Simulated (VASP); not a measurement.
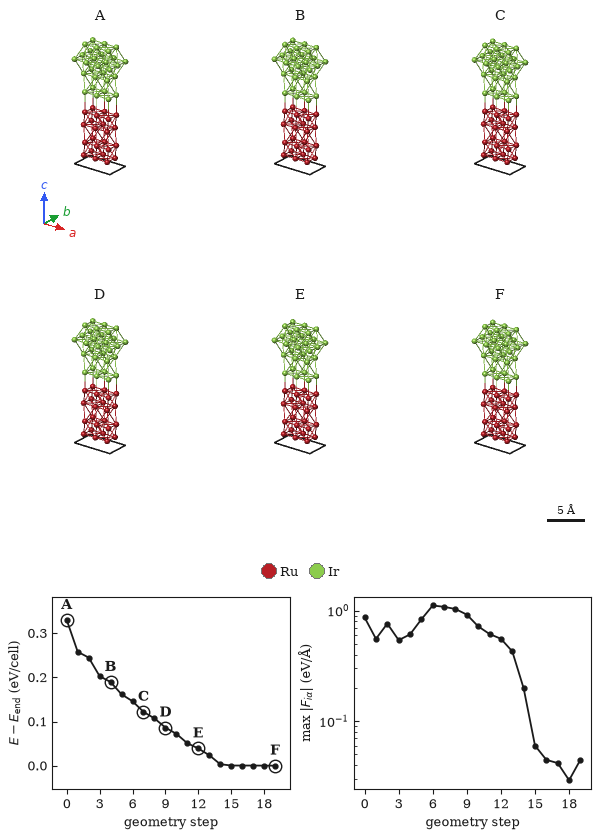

Frames of a relaxation of an interface cell of composition IrRu, marked on the history of the run. Style: ball-and-stick. Shown: the 3 × 2 repeat of the cell, outlined in the plane, without the vacuum, slightly off an axis.

The run lets the atoms move in a fixed cell. 1 atoms are held fixed.

Theory: Kohn-Sham DFT of a periodic cell, LDA, VASP PAW LDA potentials, recommended (VASP).

Input file:
```
PREC = Accurate
ENCUT = 520
EDIFF = 1E-6
ISMEAR = 1
SIGMA = 0.1
LREAL = False
LASPH = True
NELM = 120
ALGO = Fast
ISIF = 2
LWAVE = False
LCHARG = False
LDIPOL = True
IDIPOL = 3
DIPOL = 0.5 0.5 0.497
IBRION = 2
NSW = 90
EDIFFG = -0.02
```

Run as
```bash
cat potpaw_LDA.64/Ru_pv/POTCAR potpaw_LDA.64/Ir/POTCAR > POTCAR
mpirun -np 1 vasp_std > vasp.out
```

What happens along the run?

The run was cut off at its time limit before the relaxation converged, so the last structure is only a point on the way. After 19 geometry steps the energy has fallen by 0.330 eV per cell of the calculation. Largest force component: 0.87 eV/Å at the start, 0.045 eV/Å at the end. The atom that moves furthest is an Ir atom (0.48 Å along the normal (−c)). By element the largest moves are Ir 0.48 Å, Ru 0.10 Å. The lattice vectors keep their values. Some distances before and after: Ir–Ru 2.800 → 2.486 Å, Ir–Ir 2.707 → 2.660 Å, Ru–Ru 2.619 → 2.572 Å, Ru–Ru 2.619 → 2.595 Å. It ran on 1 thread of Intel(R) Xeon(R) Platinum 8488C (Sapphire Rapids), with other jobs on the host. From step 0 to 4: an Ir atom moves most (0.15 Å), energy −0.140 eV per cell of the calculation. From step 4 to 7: an Ir atom moves most (0.11 Å), energy −67.5 meV per cell of the calculation. From step 7 to 9: an Ir atom moves most (0.11 Å), energy −35.6 meV per cell of the calculation. From step 9 to 12: an Ir atom moves most (0.13 Å), energy −47.3 meV per cell of the calculation. From step 12 to 19: Ru and Ir atoms move most (0.11 Å), energy −38.9 meV per cell of the calculation.

Time and hardware: the LDA relaxation behind this (8 atoms in its input) was stopped at its time limit after 1.9 h of wall time on one MPI rank of Intel Xeon Platinum 8488C (Sapphire Rapids). The machine was shared with other jobs, which can slow a run.
